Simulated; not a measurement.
The compound is RbMnBr3 (cubic perovskite) (Pm-3m).

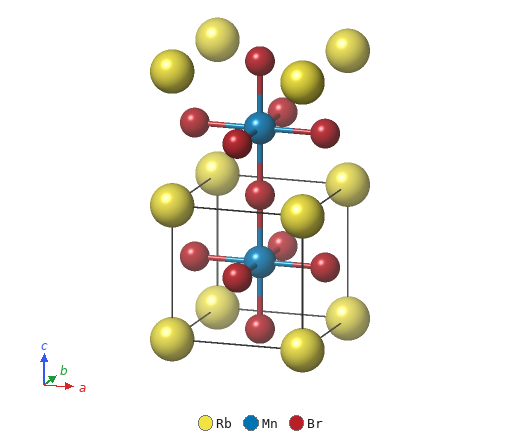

The structure (rubidium yellow, manganese blue, bromine red). 1×1×2 cells are drawn. Some periodic images of atoms are drawn too.

The structure was built from a prototype and need not be the compound's stable phase.

The structure is cubic, space group Pm-3m (No. 221). Conventional cell: a = 4.923 Å, b = 4.923 Å, c = 4.923 Å, α = 90.00°, β = 90.00°, γ = 90.00°. Nearest to Rb lie 12 Br at 3.48 Å. Nearest to Mn lie 6 Br at 2.46 Å. Nearest to Br lie 2 Mn at 2.46 Å and 4 Rb at 3.48 Å. Farther neighbours and most contacts between anions are not listed.

```
Rb Mn Br
1.0
     0.00000   -4.92250    0.00000
     0.00000    0.00000    4.92250
    -4.92250    0.00000    0.00000
Rb Mn Br
1 1 3
Cartesian
  0.0000 0.0000 0.0000
  -2.4613 -2.4613 2.4613
  0.0000 -2.4613 2.4613
  -2.4613 -2.4613 0.0000
  -2.4613 0.0000 2.4613
```

The structure was relaxed with LDA. The structure type comes from a generator and need not be one that this composition takes. The structure was generated from a model, not taken from a measurement. The runs that relaxed it are not among those shown. The program's search for lower electronic states was switched off, so nothing shows that the state found is the lowest. PAW set soft_2, made with PBE.

A constrained-RPA run (non-magnetic LDA; Mn d + anion p, bands v12 to c2, 4×4×4 mesh, medium accuracy) builds 14 functions on bands 10 eV wide, with 23.0 electrons in the window. The bare on-site interaction is 20.5 eV and the bare J 0.69 eV.

**Question.** Estimate U, U′ and J.

On the Mn d shell, U = 6.79 eV (33 % of the bare value), U′ = 5.66 eV, J = 0.56 eV.

The parent state is non-magnetic and the interaction static (zero frequency); U depends on the window and the orbitals, so it belongs to this model alone. A window that holds the anion p bands defines a model with explicit ligands; its U belongs to that model and is not the U of DFT+U.

Cost of the run (SCF and constrained RPA, LDA, RbMnBr3, 5 atoms, k-mesh 6×6×6, cutoff 420 eV, screening k-mesh 4×4×4): 2.6 min of wall time on 4 threads of Intel Xeon 6975P-C (Granite Rapids), shared host.

[Paths, hosts, dates, memory and timing lines, banners, echoed tables and standing remarks are left out of the program output.]

[Logs are printed without paths, hosts, clocks, repeated set-up lines and the standing remarks that a program may print on its own settings, such as how far it seeks lower states.]

[Runs of the session that timed out or met a known fault of the program may be left out.]

[Hosts, paths, dates, database ids (printed as entryN), source tags and the programs' standing remarks are cut or masked in the printed files.]
